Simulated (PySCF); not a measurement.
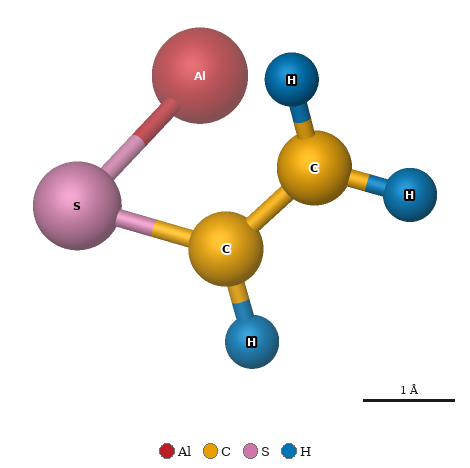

The starting structure (ball-and-stick view, seen at a tilt). Sticks mark near contacts. Bond lengths as drawn: Al–S 2.35 Å, C–C 1.38 Å, C–H 1.10 to 1.11 Å and C–S 1.75 Å.

## Geometry relaxation of C₂H₃AlS

C₂H₃AlS, computed with RKS PBE0-D4/def2-TZVP, density fitting (PySCF 2.14.0).

The input:
```python
import json, numpy as np
from pyscf import gto, scf, dft, mp, cc
EV, BOHR = 27.211386245988, 0.529177210903
mol = gto.M(atom="""
Al -1.617982 -0.102371 0.917439
C 0.848519 0.018393 0.379550
C 0.230082 -0.512502 -0.730023
S -0.997671 -1.754036 -0.627884
H 0.348776 -0.002761 -1.704536
H 1.488821 0.912448 0.302668
H 0.890821 -0.538643 1.331551
""", basis="def2-tzvp", charge=0, spin=0, max_memory=4335, verbose=0)
def mean_field(mol, dm=None):
    mf = dft.RKS(mol, xc="pbe0").density_fit()
    mf.conv_tol = 1e-9; mf.grids.level = 4
    mf.kernel(dm0=dm)
    if not mf.converged: mf = mf.newton().run(mf.mo_coeff, mf.mo_occ)
    assert mf.converged
    return mf
def d4(mol):
    from pyscf.dispersion.dftd4 import DFTD4Dispersion
    real = gto.M(atom=[(mol.atom_pure_symbol(i), mol.atom_coord(i)) for i in range(7)], unit='B', charge=mol.charge, spin=None, basis='def2-svp', verbose=0)
    r = DFTD4Dispersion(real, xc="pbe0", atm=True).get_dispersion(grad=True); return r["energy"], r["gradient"]
def energy_and_gradient(mol, dm=None):
    mf = mean_field(mol, dm); e, g = d4(mol)
    return mf, (mf.e_tot + e) * EV, (mf.nuc_grad_method().kernel()[:7] + g) * EV / BOHR
out = {}
# rational-function steps on a BFGS-updated Hessian; the first Hessian (eV/A^2) comes from GFN2-xTB
H = np.load("h0.npy"); x = mol.atom_coords(unit="A").ravel(); dm = old = None; trust = 0.2; steps = []
for it in range(90):
    mol.set_geom_(x.reshape(-1, 3), unit="A"); mf, e, g = energy_and_gradient(mol, dm); g = g.ravel(); dm = mf.make_rdm1()
    print(f"relax step {it + 1}: E = {e:.6f} eV, largest force component {abs(g).max():.4f} eV/A", flush=True); steps.append([e, x.reshape(-1, 3).tolist(), (-g).reshape(-1, 3).tolist()])
    if abs(g).max() < 0.008: out['converged'] = True; break
    if old is not None:
        s, z = x - old[0], g - old[1]
        if s @ z > 1e-8: H = H + np.outer(z, z) / (s @ z) - np.outer(H @ s, H @ s) / (s @ H @ s)
        trust = max(0.03, trust / 2) if e > old[2] + 1e-4 else min(0.35, trust * 1.3)
    w, V = np.linalg.eigh(H); w = np.maximum(abs(w), 0.08); f = V.T @ g; M = np.diag(np.append(w, 0.0)); M[-1, :-1] = M[:-1, -1] = f
    dx = V @ (-f / (w - np.linalg.eigvalsh(M)[0])); big = np.linalg.norm(dx.reshape(-1, 3), axis=1).max(); dx *= min(1, trust / big)
    old = (x, g, e); x = x + dx
out.update(energy=e, forces=steps[-1][2], positions=steps[-1][1], steps=steps)
out['s2'] = mf.spin_square()[0]; out['nelec'] = mol.nelec
print(f"Total energy {out['energy']:.6f} eV, <S^2> {out['s2']:.4f}")
json.dump(out, open("out.json", "w"), default=float)
```

Hardware: 2 threads of Intel Xeon, 31 GiB of memory available, shared host.

Command:
```bash
OMP_NUM_THREADS=2 python run.py
```

The program's output:
```
relax step 1: E = -19546.967454 eV, largest force component 0.5622 eV/A
relax step 2: E = -19546.987045 eV, largest force component 0.6199 eV/A
relax step 3: E = -19546.992877 eV, largest force component 0.4616 eV/A
relax step 4: E = -19547.006389 eV, largest force component 0.1559 eV/A
relax step 5: E = -19547.008532 eV, largest force component 0.0260 eV/A
relax step 6: E = -19547.008635 eV, largest force component 0.0114 eV/A
relax step 7: E = -19547.008642 eV, largest force component 0.0023 eV/A
```

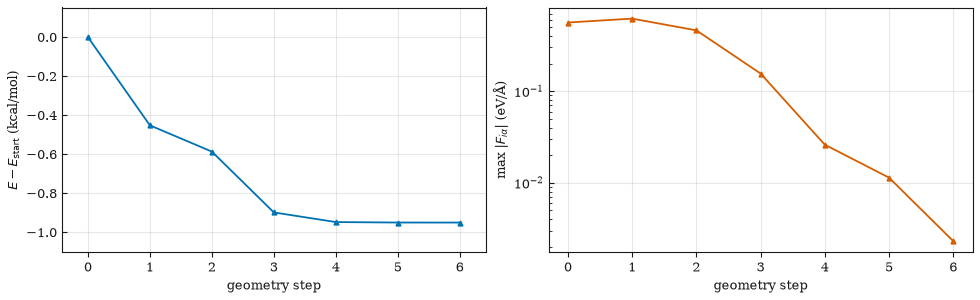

Progress of the relaxation, step by step (the first geometry is step 0 here and step 1 in the log).

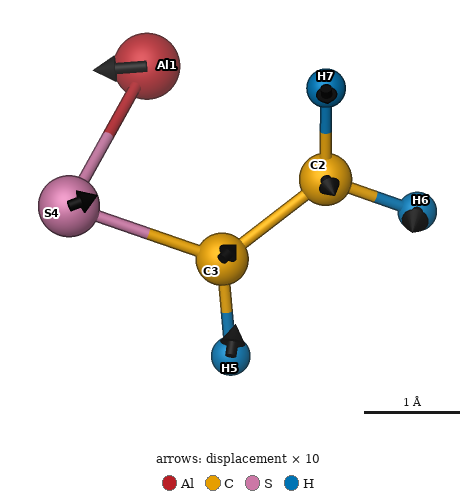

The starting structure with the displacements as black arrows, magnified 10 times (ball-and-stick view, seen on its broad side). The two geometries are laid on each other by the best rigid fit. The atom that moves furthest after the best rigid fit is Al1 (0.058 Å). By element the largest moves are Al 0.058 Å, H 0.042 Å, S 0.033 Å, C 0.027 Å. Among the contacts that change: Al1–S4 2.345 → 2.305 Å, C2–C3 1.377 → 1.352 Å, C3–H5 1.106 → 1.087 Å, C2–H6 1.102 → 1.084 Å. The energy falls by 0.95 kcal/mol in 6 geometry steps. Largest force component: 0.56 eV/Å at the start, 0.0023 eV/Å at the end. (Atoms are counted from 1 in the order of the input.)

```
Total energy -19547.008642 eV, <S^2> 0.0000
```

Trajectory as extended XYZ (Å, eV, eV/Å), 7 frames, from step=1 to step=7:
```
7
Properties=species:S:1:pos:R:3:forces:R:3 step=1 energy=-19546.96745
Al   -1.6180   -0.1024    0.9174    0.0738  -0.1629  -0.1849
C     0.8485    0.0184    0.3795   -0.0762  -0.2422  -0.4205
C     0.2301   -0.5125   -0.7300    0.1622   0.3485   0.3602
S    -0.9977   -1.7540   -0.6279    0.3404   0.5394   0.1562
H     0.3488   -0.0028   -1.7045   -0.0816  -0.2651   0.5622
H     1.4888    0.9124    0.3027   -0.3594  -0.4994   0.0243
H     0.8908   -0.5386    1.3316   -0.0591   0.2816  -0.4976
7
Properties=species:S:1:pos:R:3:forces:R:3 step=2 energy=-19546.98705
Al   -1.7731   -0.1907    0.9050   -0.0445   0.0749   0.0694
C     0.9413   -0.0042    0.3405   -0.4091   0.0028   0.6199
C     0.2306   -0.4628   -0.6964   -0.0412  -0.2938  -0.3296
S    -0.9851   -1.7195   -0.5929    0.1006   0.0515  -0.0434
H     0.3384    0.0139   -1.6641   -0.0202   0.0449  -0.0858
H     1.5742    0.8650    0.2560    0.2023   0.0835  -0.0628
H     0.8651   -0.4814    1.3198    0.2119   0.0358  -0.1678
7
Properties=species:S:1:pos:R:3:forces:R:3 step=3 energy=-19546.99288
Al   -1.6401   -0.1491    0.9176    0.0201   0.0431   0.0494
C     0.8490    0.0139    0.3702    0.2298   0.1717  -0.2892
C     0.2256   -0.4867   -0.7169   -0.0738   0.0097   0.1335
S    -0.9622   -1.7255   -0.6107   -0.2642  -0.3809  -0.0885
H     0.3052    0.0338   -1.6578    0.0572   0.1530  -0.2803
H     1.4835    0.8804    0.2850    0.1102   0.2545   0.0136
H     0.9298   -0.5478    1.2795   -0.0795  -0.2512   0.4616
7
Properties=species:S:1:pos:R:3:forces:R:3 step=4 energy=-19547.00639
Al   -1.6269   -0.1979    0.9631    0.0355  -0.0443  -0.0395
C     0.8665    0.0143    0.3600    0.0534  -0.0360  -0.1558
C     0.2096   -0.4699   -0.7240    0.0302   0.0886   0.0582
S    -0.9658   -1.7437   -0.6277    0.0210   0.0828   0.0301
H     0.2703    0.0742   -1.6686   -0.0049  -0.0705   0.1397
H     1.4861    0.9044    0.2847   -0.0764  -0.0639   0.0195
H     0.9500   -0.5633    1.2785   -0.0589   0.0433  -0.0521
7
Properties=species:S:1:pos:R:3:forces:R:3 step=5 energy=-19547.00853
Al   -1.6544   -0.1801    0.9358   -0.0025   0.0037   0.0001
C     0.8757    0.0152    0.3567   -0.0032   0.0157  -0.0087
C     0.2201   -0.4803   -0.7159   -0.0034  -0.0259   0.0015
S    -0.9690   -1.7426   -0.6126    0.0235   0.0210   0.0070
H     0.3026    0.0347   -1.6689   -0.0056   0.0167  -0.0219
H     1.4998    0.8990    0.2753   -0.0145  -0.0223  -0.0040
H     0.9142   -0.5288    1.2953    0.0055  -0.0091   0.0260
7
Properties=species:S:1:pos:R:3:forces:R:3 step=6 energy=-19547.00863
Al   -1.6504   -0.1785    0.9353    0.0015   0.0012  -0.0004
C     0.8734    0.0144    0.3570    0.0003  -0.0067   0.0114
C     0.2200   -0.4811   -0.7171   -0.0018   0.0033  -0.0059
S    -0.9668   -1.7431   -0.6124   -0.0057  -0.0076  -0.0017
H     0.2995    0.0377   -1.6692    0.0006  -0.0006   0.0002
H     1.4961    0.8980    0.2761    0.0045   0.0082  -0.0008
H     0.9153   -0.5319    1.2952    0.0005   0.0021  -0.0027
7
Properties=species:S:1:pos:R:3:forces:R:3 step=7 energy=-19547.00864
Al   -1.6493   -0.1774    0.9346    0.0008  -0.0001  -0.0001
C     0.8728    0.0141    0.3572    0.0002   0.0003  -0.0023
C     0.2196   -0.4819   -0.7172    0.0014   0.0003   0.0021
S    -0.9674   -1.7439   -0.6123   -0.0011  -0.0006  -0.0002
H     0.2992    0.0368   -1.6693    0.0000   0.0002  -0.0002
H     1.4952    0.8982    0.2757   -0.0008  -0.0002   0.0004
H     0.9155   -0.5321    1.2952   -0.0007   0.0000   0.0002
```

Key numbers:

- outcome: converged
- total energy: −19547.0086 eV
- largest force (length of the vector) at the end: 0.003 eV/Å
- wall time: 55 s (CPU time 1.7 min)
- peak memory: 1.4 GiB
